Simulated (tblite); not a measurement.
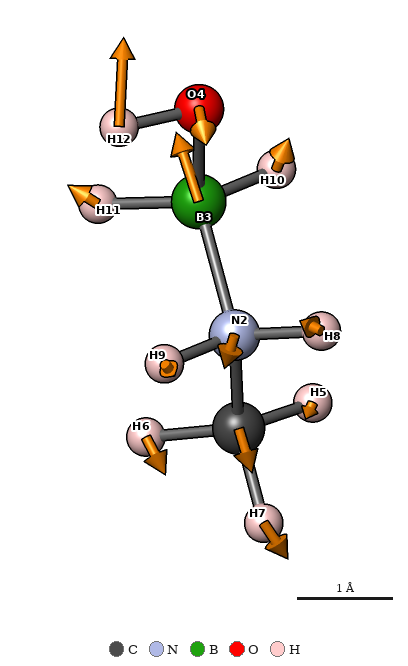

This is a relaxation of CH8BNO. The starting structure is drawn; orange arrows show the displacements, 5 times their true length. The two geometries are superimposed by the best rigid fit.

A ball-and-stick model, seen from a free direction.

These are results of GFN2-xTB geometry optimisation, gas phase in tblite, not measurements. 

Describe the change and its energy.

Over 46 geometry steps the energy falls by 0.402 eV. An H atom moves most after the best rigid fit: 0.19 Å. Largest moves by element: H 0.19 Å, B 0.16 Å, O 0.11 Å, C 0.10 Å, N 0.08 Å. Some distances before and after: B–N 1.548 → 1.754 Å, B–O 1.470 → 1.418 Å, H–O 1.003 → 0.955 Å, H–N 1.061 → 1.016 Å. Among the angles between lasting bonds that change: H–B–H 108.1° → 116.3°, B–O–H 104.7° → 112.7°, N–B–H 110.5° → 103.1°.

Cost: the GFN2-xTB geometry optimisation behind this (12 atoms in its input) took 0.15 s of wall time on one thread of Arm Neoverse V1, with a peak memory of 0.18 GiB. The host was shared with other jobs, which can slow a run.
